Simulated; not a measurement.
The calculation's input:

```
crystal:
  periodic: [false, false, false]
  atoms:
    - {symbol: C, position_ang: [1.220491, -0.080181, 0.843768]}
    - {symbol: Au, position_ang: [-1.279464, 0.006976, -1.091021]}
    - {symbol: F, position_ang: [0.659332, 0.837087, 1.583354]}
    - {symbol: O, position_ang: [0.717154, -0.518161, -0.142436]}
    - {symbol: H, position_ang: [2.202224, -0.389833, 1.244550]}
    - {symbol: H, position_ang: [-2.638777, 0.355802, -1.747125]}
basis:
  gaussian:
    orbitals: def2-TZVPD
hamiltonian:
  xc: {name: PBE0}
output:
  forces: true
  orbitals: {seedname: orbitals}
```

Command:

```sh
dft run input.yaml --threads 1 --pin off --max-ram 2610MiB --events-out events.jsonl --progress --plain --runs-dir runs
```

Geometry: PBE0-D3(BJ)/def2-SVP; core potentials replace the inner electrons of Au.

Method: isolated molecule in a Gaussian basis; Kohn-Sham density functional theory, functional PBE0.

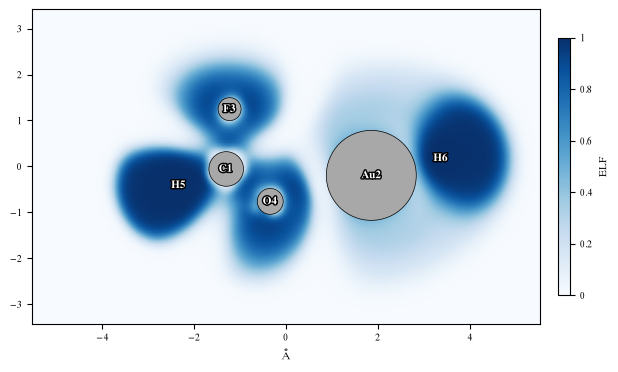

CH2AuFO. ELF on the molecular plane. Grey discs cover the atomic cores.

Question: Interpret the plot.

Answer: Atoms in the plane: C, Au, F, O and H. C–O (1.19 Å): the ELF peaks at about 0.85 between the atoms; a multiple bond. C–F (1.31 Å): the ELF peaks at about 0.80 between the atoms (a polar covalent bond). Au–O (2.27 Å): the ELF is about 0.10 at the midpoint. C–H (1.10 Å): the ELF climbs to about 1 towards the hydrogen, as it does in any bond to H: an ordinary covalent bond to hydrogen. Au–H (1.55 Å): the ELF climbs to about 1 towards the hydrogen. The ELF also peaks beside F3, away from the bonds: lone-pair regions.

Timing: the run behind this (6 atoms in its input) needed 11 s on one thread of Intel Xeon at 2.5 GHz (Skylake/Cascade Lake). The host was shared with other jobs. The program was a development build.
